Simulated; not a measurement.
## Run report: LaTe, density-of-states calculation

- system: LaTe (Fm-3m, 2 atoms in the cell)
- method: DFT PBE+U by linear response, scalar-relativistic, plane waves, PAW, no spin polarisation

It belongs to a series of runs on one base structure; here: U by linear-response.

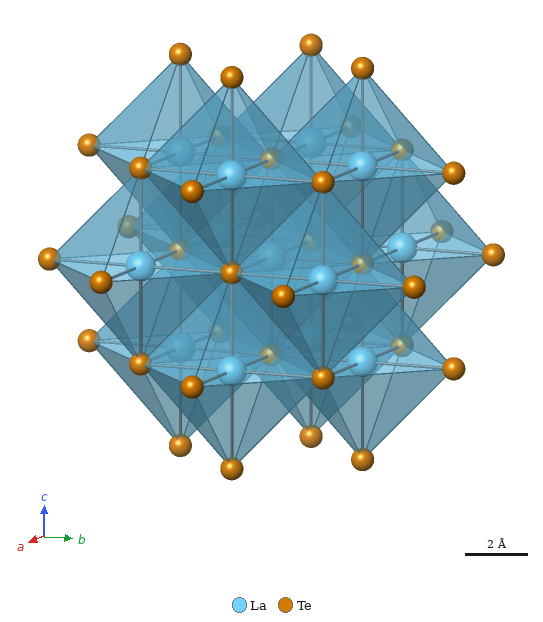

Fig. 1: The input geometry (polyhedral view of the cell 4 times as large as that of the calculation, set on its symmetry axes, seen slightly off an axis; polyhedra are completed across the faces of the cell).

### Input
```yaml
crystal:
  lattice:
    - [0.0, 3.2110005518, 3.2110005518]
    - [3.2110005518, 0.0, 3.2110005518]
    - [3.2110005518, 3.2110005518, 0.0]
  atoms:
    - { symbol: La, position: [0.5, 0.5, 0.5] }
    - { symbol: Te, position: [0.0, 0.0, 0.0] }
basis:
  ecutwfc: 420
  ecutrho_ratio: 4
kpoints:
  mp_grid: { grid: [8, 8, 8] }
hamiltonian:
  xc: pbe
  hubbard:
    sites: [{ species: La, l: f, u_eff: linear-response }]
    lr: { qmesh: [2, 2, 2] }
    projectors: atomic
scf:
  occupations: { method: gaussian, width: 0.05 }
output:
  forces: true
  stress: true
  eigenvalues: true
  populations: true
  hubbard: { sites: [{ species: La, l: f }] }
  dos: { projected: true, de: 0.02 }
  write_density: true
  write_potential: true
  elf: true
  volumetric_format: npy
```

Machine: 4 threads of Arm Neoverse V1, 24 GiB of memory available, shared host.

Run as:
```bash
dft run input.yaml --threads 4 --pin off --max-ram 6144MiB --backend cpu --events-out ev --progress --plain --runs-dir out
```

### Output
```
Warning: output.stress: scf.convergence.dr2_threshold = 1e-7 eV (the SCF's general default) is looser than the 2e-10 eV advised for a printed stress (1e-10 eV for each atom of the cell: 2). What an SCF threshold leaves in a stress goes as its square root, and in the free energy as the threshold itself, and one threshold admits the most on a small cell: of the crystals measured, under no hybrid functional and no lock of the moments, on runs that ended without the residual-converged pass, on stresses that held no estimate of that error, the worst erred by over 100 MPa in a component at 1e-7 eV an atom and by under 5 at 1e-10. Set scf.convergence.dr2_threshold to 2e-10 eV or tighter. The threshold is an SCF's pass mark: one that does not reach it within its budget of iterations ends unconverged, or closes short of it on a stop that the run arms, and scf.convergence.dr2_threshold's page says what that costs each kind of run
Engine: dft, aarch64-unknown-linux-gnu
Pseudopotentials: kind: paw
Pseudopotential: La, paw, valence charge 11, recommended cutoff 420 eV (normal), La.paw
Pseudopotential: Te, paw, valence charge 16, recommended cutoff 420 eV (normal), Te.paw
Functional definition: PBE
  parameter kappa = 0.804
  parameter beta = 0.06672455060314922
  exchange = pbe_x(kappa = kappa, mu = beta*pi^2/3)
  correlation = pbe_c(beta = beta)
davidson cushion auto → on  (block headroom 4 < Hubbard manifold empty extent 7; pin scf.eigensolver.cushion to override)
LR-U cycle 1: input U_eff = [0.000] eV
Crystal: 2 atoms, lattice volume = 66.214 Å³
Basis set: ecut = 420 eV, 1291 PW (Γ), exchange–correlation on 64×64×64 points (8 copies of the dense FFT grid, shifted against one another)
Bands: 18, of which v1, the nominal top of the filled ones, is band 14 counted from 1 (13 counted from 0)
Symmetry: 48 space group operations
Space group: Fm-3m (ITA 225), of the structure as read, at distance tolerance 4.0e-5 Å
k-points: 29 of 512
Non-local potential: La, projectors of the file, l = 0: 3, l = 1: 2, l = 2: 2, l = 3: 3
Non-local potential: Te, projectors of the file, l = 0: 2, l = 1: 2, l = 2: 2, l = 3: 2
PAW form: soft (Blöchl's): semilocal exchange-correlation on the pseudo side does not see the compensation charge
PAW one-centre angular grid: La, 590 points (default); XC on 64 Gauss nodes
PAW one-centre angular grid: Te, 590 points (default); XC on 64 Gauss nodes
Initial density: superposition of atomic densities (chi_scale 0.1, normalization cell, long waves kept (reshape's long-wave potential 0.00 eV rms))
Initial wavefunctions: pseudopotential atomic-orbital guess
Functional: x = pbe(κ = 0.804, μ = 0.2195149727645171), c = pbe(β = 0.06672455060314922)
iter 1 solved again at ethr=9.37e-3 eV; its pass at ethr=1.00e-1 eV (dr2=2.53e0 eV) is discarded
SCF iter   1: F=—  HF=-13233.875035 eV  |F-HF|=—  |Δ(HF+E_count)|=         —  Δρ=3.97e-2  dr2=2.48e0  ethr=9.37e-3  ⟨swp⟩=3.2  Hψ=2690  notcnv=0
preconditioner: auto → none  [insulator: Δε(μ)=0.052 eV  Ē_g=4.811 eV  σ=0.050 eV  W_gap=0.54  n_scr=14 (ndim 8)  ℏωp=13.7 eV  f_vac=0.000  D(μ)=3.16/eV (n_scr^D=26)  ε∞_Penn≈9.1]
SCF iter   2: F=—  HF=-13233.525308 eV  |F-HF|=—  |Δ(HF+E_count)|=   3.50e-1  Δρ=2.68e-2  dr2=8.42e-1  ethr=9.19e-3  ⟨swp⟩=6.2  Hψ=1925  notcnv=0  defer=3
iter 3 solved again at ethr=2.54e-4 eV; its pass at ethr=3.12e-3 eV (dr2=6.87e-2 eV) is discarded
SCF iter   3: F=—  HF=-13233.235623 eV  |F-HF|=—  |Δ(HF+E_count)|=   2.90e-1  Δρ=1.07e-2  dr2=6.59e-2  ethr=2.54e-4  ⟨swp⟩=3.4  Hψ=2936  notcnv=0  defer=8
SCF iter   4: F=—  HF=-13233.283873 eV  |F-HF|=—  |Δ(HF+E_count)|=   4.83e-2  Δρ=1.59e-2  dr2=2.31e-1  ethr=2.44e-4  ⟨swp⟩=6.5  Hψ=2017  notcnv=0  defer=4  recentre
SCF iter   5: F=—  HF=-13233.218520 eV  |F-HF|=—  |Δ(HF+E_count)|=   6.54e-2  Δρ=2.44e-3  dr2=3.61e-3  ethr=2.44e-4  ⟨swp⟩=6.0  Hψ=1858  notcnv=0  defer=18
SCF iter   6: F=—  HF=-13233.218700 eV  |F-HF|=—  |Δ(HF+E_count)|=   1.80e-4  Δρ=1.18e-3  dr2=1.38e-3  ethr=1.34e-5  ⟨swp⟩=3.8  Hψ=1277  notcnv=0  defer=1
SCF iter   7: F=—  HF=-13233.218667 eV  |F-HF|=—  |Δ(HF+E_count)|=   3.31e-5  Δρ=1.05e-3  dr2=9.65e-4  ethr=5.12e-6  ⟨swp⟩=2.3  Hψ=1061  notcnv=0  defer=1
SCF iter   8: F=—  HF=-13233.218408 eV  |F-HF|=—  |Δ(HF+E_count)|=   2.59e-4  Δρ=4.52e-4  dr2=1.62e-4  ethr=3.57e-6  ⟨swp⟩=3.7  Hψ=1239  notcnv=0  defer=1
SCF iter   9: F=—  HF=-13233.218364 eV  |F-HF|=—  |Δ(HF+E_count)|=   4.43e-5  Δρ=8.14e-5  dr2=5.31e-6  ethr=6.00e-7  ⟨swp⟩=4.4  Hψ=1361  notcnv=0
SCF iter  10: F=—  HF=-13233.218363 eV  |F-HF|=—  |Δ(HF+E_count)|=   7.64e-7  Δρ=7.22e-6  dr2=3.00e-8  ethr=1.97e-8  ⟨swp⟩=5.0  Hψ=1385  notcnv=0
SCF iter  11: F=—  HF=-13233.218363 eV  |F-HF|=—  |Δ(HF+E_count)|=   3.91e-8  Δρ=4.67e-6  dr2=1.21e-8  ethr=1.11e-10  ⟨swp⟩=5.5  Hψ=1762  notcnv=0
SCF iter  12: F=—  HF=-13233.218363 eV  |F-HF|=—  |Δ(HF+E_count)|=   2.38e-9  Δρ=1.99e-6  dr2=5.69e-9  ethr=4.48e-11  ⟨swp⟩=3.5  Hψ=1234  notcnv=0
SCF iter  13: F=—  HF=-13233.218363 eV  |F-HF|=—  |Δ(HF+E_count)|=   1.87e-9  Δρ=5.41e-7  dr2=5.25e-10  ethr=2.11e-11  ⟨swp⟩=3.5  Hψ=1165  notcnv=0
SCF iter  14: F=—  HF=-13233.218363 eV  |F-HF|=—  |Δ(HF+E_count)|=  1.44e-10  Δρ=5.09e-7  dr2=4.72e-10  ethr=1.94e-12  ⟨swp⟩=5.1  Hψ=1534  notcnv=0
SCF iter  15: F=—  HF=-13233.218363 eV  |F-HF|=—  |Δ(HF+E_count)|=  1.15e-10  Δρ=2.81e-7  dr2=1.41e-10  ethr=1.75e-12  ⟨swp⟩=2.8  Hψ=1062  notcnv=0
SCF iter  16: F=-13233.218363 eV  HF=-13233.218363 eV  |F-HF|=1.82e-12  |Δ(HF+E_count)|=  3.09e-11  Δρ=4.97e-8  dr2=4.31e-12  ethr=1.00e-12  ⟨swp⟩=3.9  Hψ=1172  notcnv=0
SCF 1 converged in 16 iterations: F = -13233.218363 eV  dr2 = 4.31e-12
  greatest PAW one-centre occupation: 0.998 electrons in one spin orbital (limit 2), on the Te atom at site 1 (counted from 0), in its partial waves of l = 2
LR-U reference ψ shed before the perturbed-orbit SCFs — 0.01 GiB of wavefunction and exchange-operator storage released
NSCF: frozen V_eff on 29 k-points
NSCF: frozen V_eff on 130 k-points
DFPT response loops at q = (0, 0, -0.5) (fractional): preconditioner auto → Kerker (q_TF=auto, 2.349 Å⁻¹) (partly filled bands, converged f_vac=0.000); β = 1.00, the filter's whole step (`scf.mixing.beta` (0.50) is not read by the response loops under this deck's `scf.mixing.preconditioner`; to damp them name `kerker` or `kerker_dos`, under which they read `scf.mixing.beta`, and type it under 1.00, their step now; both keys bind the ground state too); Broyden in place of MSR1
NSCF: frozen V_eff on 118 k-points
DFPT response loops at q = (0, -0.5, -0.5) (fractional): mixed as the last ones told, above
NSCF: frozen V_eff on 29 k-points
DFPT response loops at q = (0, 0, 0) (fractional): mixed as the last ones told, above
LR-U cycle 1: largest |computed − input| of the U and V asked for = 2.5265 eV
LR-U result after 1 cycle(s), on the 2×2×2 q mesh at shift [0, 0, 0]:
  orbit [0]: n₀ = 0.3741, χ₀ = -0.2656 eV⁻¹, χ = -0.1588 eV⁻¹, U = 2.526 eV (written back: yes)
  q = [0.0000, 0.0000, 0.0000], weight 0.1250: sites [0] shifted on 29 pairs of k-points with 26 bands, 4 passes, the loops' stops and last bands leave some 8.8e-5 eV⁻¹ in χ
  q = [0.0000, 0.0000, -0.5000], weight 0.5000: sites [0] shifted on 65 pairs of k-points with 26 bands, 6 passes, the loops' stops and last bands leave some 7.3e-5 eV⁻¹ in χ
  q = [0.0000, -0.5000, -0.5000], weight 0.3750: sites [0] shifted on 59 pairs of k-points with 26 bands, 4 passes, the loops' stops and last bands leave some 7.2e-5 eV⁻¹ in χ
SCF iter   1: F=—  HF=-13233.349298 eV  |F-HF|=—  |Δ(HF+E_count)|=         —  Δρ=3.26e-2  dr2=1.45e0  ethr=3.10e-3  ⟨swp⟩=5.8  Hψ=2269  notcnv=0
preconditioner: auto → none  [insulator: Δε(μ)=0.063 eV  Ē_g=5.758 eV  σ=0.050 eV  W_gap=0.53  n_scr=14 (ndim 8)  ℏωp=13.7 eV  f_vac=0.000  D(μ)=3.93/eV (n_scr^D=50)  ε∞_Penn≈6.7]
SCF iter   2: F=—  HF=-13232.909907 eV  |F-HF|=—  |Δ(HF+E_count)|=   4.39e-1  Δρ=1.28e-2  dr2=1.85e-1  ethr=3.10e-3  ⟨swp⟩=3.9  Hψ=1419  notcnv=0  defer=10
SCF iter   3: F=—  HF=-13232.849739 eV  |F-HF|=—  |Δ(HF+E_count)|=   6.02e-2  Δρ=6.00e-3  dr2=1.59e-2  ethr=6.86e-4  ⟨swp⟩=5.0  Hψ=1236  notcnv=0  defer=9
SCF iter   4: F=—  HF=-13232.849246 eV  |F-HF|=—  |Δ(HF+E_count)|=   4.94e-4  Δρ=6.97e-4  dr2=7.24e-4  ethr=5.89e-5  ⟨swp⟩=2.9  Hψ=911  notcnv=0  defer=9
SCF iter   5: F=—  HF=-13232.849040 eV  |F-HF|=—  |Δ(HF+E_count)|=   2.05e-4  Δρ=1.28e-4  dr2=2.45e-5  ethr=2.68e-6  ⟨swp⟩=2.1  Hψ=905  notcnv=0  defer=9
SCF iter   6: F=—  HF=-13232.849033 eV  |F-HF|=—  |Δ(HF+E_count)|=   6.73e-6  Δρ=2.07e-5  dr2=2.19e-7  ethr=9.08e-8  ⟨swp⟩=2.0  Hψ=769  notcnv=0  defer=9
SCF iter   7: F=-13232.849033 eV  HF=-13232.849033 eV  |F-HF|=1.76e-9  |Δ(HF+E_count)|=   1.86e-8  Δρ=2.93e-6  dr2=2.80e-9  ethr=3.70e-10  ⟨swp⟩=12.3  Hψ=4241  notcnv=0
SCF 2 converged in 7 iterations: F = -13232.849033 eV  dr2 = 2.80e-9
SCF converged after 7 iterations
Free energy (F): -13232.849033 eV
Harris-Foulkes:  -13232.849033 eV  (|F-HF|=1.76e-9)
Internal energy: -13232.846244 eV  (E = F + TS)
E sigma→0 (E₀):  -13232.847639 eV
Entropy (-TS):   -0.002789 eV (-1.394 meV/atom)
Fermi energy:    11.745114 eV
--- Per-component energies (eV) ---
  E_band       = -277.462482
  E_kinetic    = 374.490422
  E_local      = -1621.644179  (includes V_loc(G=0)·N_el)
  E_nonlocal   = -215.694458
  E_hartree    = 941.322042
  E_xc         = -265.008234
  E_vxc        = -253.620136  (∫ρ·V_xc dr)
  E_hubbard    = 0.290365  (on-site DFT+U / exact-exchange correction)
  E_vhub       = 0.284458  (the Hubbard potential's part of the band-sum identity)
  E_paw        = -10078.711711  (= ΣΔE_a)
  E_vpaw       = -443.923188  (= ΣTr[D̂ρ^β])
  E_aug_tail   = -0.000173  (compensation charges beyond the density's cutoff)
  E_ewald      = -2367.890320
  E_smearing   = -0.002789  (= −TS)
  E_closure    = 0.000000  (closes the sum)
  Σ components = -13232.849033   (vs F -13232.849033, Δ=0.00e0)
--- Forces (eV/Å), atoms counted from 1 ---
  atom   1  La     0.00000000     0.00000000     0.00000000
  atom   2  Te    -0.00000000     0.00000000    -0.00000000
  max |Σ_I F_I| component: 1.62e-29 eV/Å
--- Stress (GPa, compression-positive) ---
        2.739129       0.000000      -0.000000
        0.000000       2.739129       0.000000
       -0.000000       0.000000       2.739129
  P = ⅓ Tr σ = 2.7391 GPa (27.391 kbar)
--- Band table (eV; the first three rows and the last of 29) ---
  k-point 0: bands = ["-25.7508", "-25.7508", "-25.7274", "-25.7274", "-25.7274", "-22.0717", "-5.6752", "-5.6752", "-5.6752", "-0.6749", "9.5185", "9.5185", "9.5185", "11.5762", "11.5762", "11.5762", "12.2239", "12.2239"]
  k-point 1: bands = ["-25.7508", "-25.7508", "-25.7274", "-25.7273", "-25.7273", "-22.0684", "-5.7510", "-5.6769", "-5.6769", "-0.5166", "8.7971", "9.0812", "9.0812", "11.7221", "11.7986", "11.7986", "12.7769", "12.7769"]
  k-point 2: bands = ["-25.7508", "-25.7508", "-25.7272", "-25.7270", "-25.7270", "-22.0605", "-5.9212", "-5.6809", "-5.6809", "-0.1287", "7.6266", "8.3896", "8.3896", "11.9915", "12.3504", "12.3504", "13.4909", "13.4909"]
  k-point 28: bands = ["-25.7534", "-25.7505", "-25.7269", "-25.7269", "-25.7264", "-22.0365", "-5.8752", "-5.8752", "-5.8341", "-0.0287", "7.6567", "8.1337", "8.1337", "12.3654", "12.3654", "13.6347", "13.6743", "13.6743"]
Occupation matrices written to [file]
--- Löwdin populations: 2 sites ---
  site symbol       q [e]
     0     La     10.9848
     1     Te     15.9604
  spilling = 0.002027 (of n_electrons = 27.000000)
--- Occupation matrices: 1 shell (run DFT+U table (atomic); ε = 9.89e-4) ---
  La0 f_4F: site group Oh (m-3m)
  La0 f_4F -      Tr n = 0.1173  λ = 0.006 0.012 0.012 0.012 0.025 0.025 0.025  [xyz 1.00 (A2u 1.00) A2u(1.00) | 3× z(x2-y2) 0.33 (T2u 1.00) T2u(1.00) | 3× z3 0.33 (T1u 1.00) T1u(1.00)]
  Tr n, λ and their labels are of the run-group-symmetrised matrices; stabiliser: 96 of 96 elements of G0×{1,Θ} (closed), max defect 1.1e-16 at τ = 2.1e-4
```

### File populations.tsv
```
# site	symbol	l	j	q
# orbitals = lowdin
# n_electrons = 27.000000
# spilling = 0.002027
0	La	0_5S	-	1.965397
0	La	0_6S	-	0.445001
0	La	1_5P	-	5.982490
0	La	2_5D	-	2.451313
0	La	3_4F	-	0.140618
1	Te	0_5S	-	1.615342
1	Te	1_5P	-	4.349508
1	Te	2_4D	-	9.995590
```

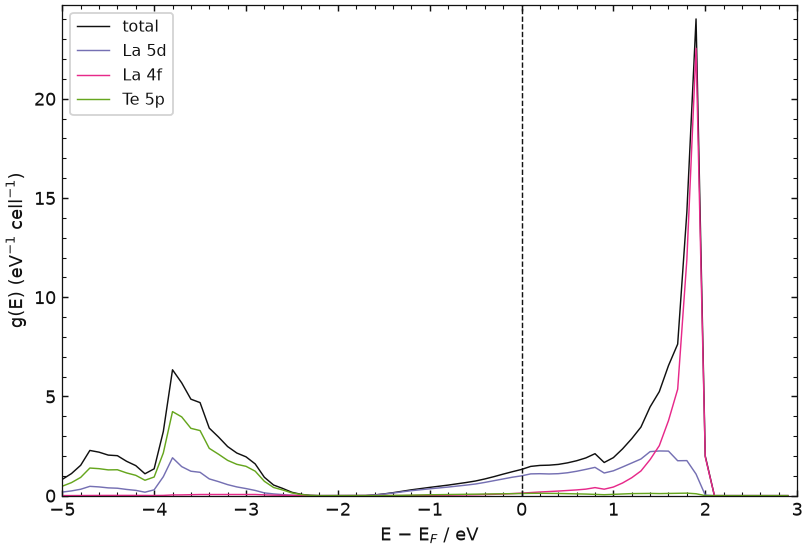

Fig. 2: Density of states (projected on Löwdin-orthogonalised atomic shells), with energies from the Fermi level. There are states at the Fermi level: a metal at this level of theory.

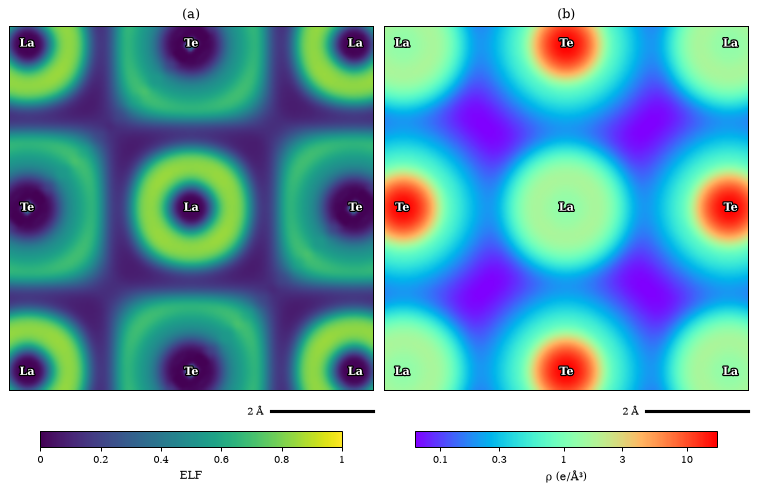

Fig. 3: (a) ELF; (b) valence electron density on the (010) plane of the conventional cell. Atoms in the plane: La and Te. La–Te (3.21 Å): the density is about 0.2 e/Å³ at the midpoint; the ELF peaks at about 0.65 in the valence shell of Te, 1.2 Å from its nucleus, and drops to about 0.15 between the two atoms (a polar contact without a shared pair, in a metal). Away from the nuclei the density in this plane falls to 0.06 e/Å³ at its lowest. The strong features right at La lie inside the PAW spheres (semicore, d or f shells) and say nothing about bonding. In a PAW calculation such maps are meaningful between the atoms, not at the nuclei.

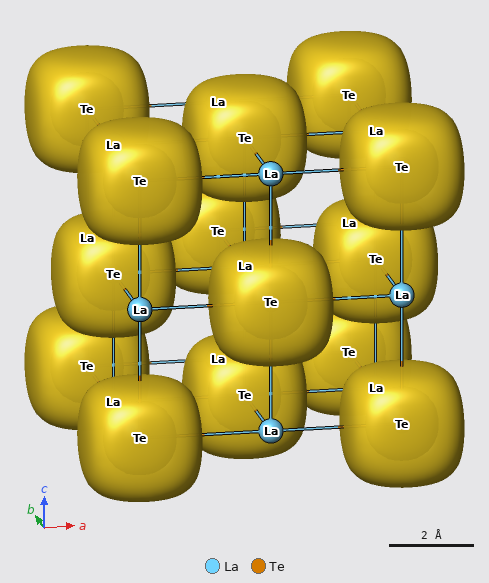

Fig. 4: Isosurface of the ELF at 0.5 (yellow), seen slightly off an axis. Only the valence region is drawn (cores and ρ < 0.01 e/Å³ removed). Sticks mark near contacts. The outline is the cell set on symmetry axes. Along the contacts the grid gives the following. La–Te (3.21 Å): the ELF peaks at about 0.65 in the valence shell of Te, 1.2 Å from its nucleus, and drops to about 0.15 between the two atoms; a polar contact without a shared pair, in a metal.

### Results in brief

- outcome: converged
- space group (tolerance 0.01 Å): Fm-3m (225)
- electrons treated: 27
- free energy: −13232.8490 eV
- Fermi energy: 11.745 eV
- gap on the k-point mesh: none (metallic)
- pressure: 2.74 GPa
- largest force (length of the vector): under 0.001 eV/Å
- wall time: 14 s (CPU time 49 s)
- peak memory: 0.57 GiB

Warnings of the run: the SCF threshold is looser than advised for the printed stress.
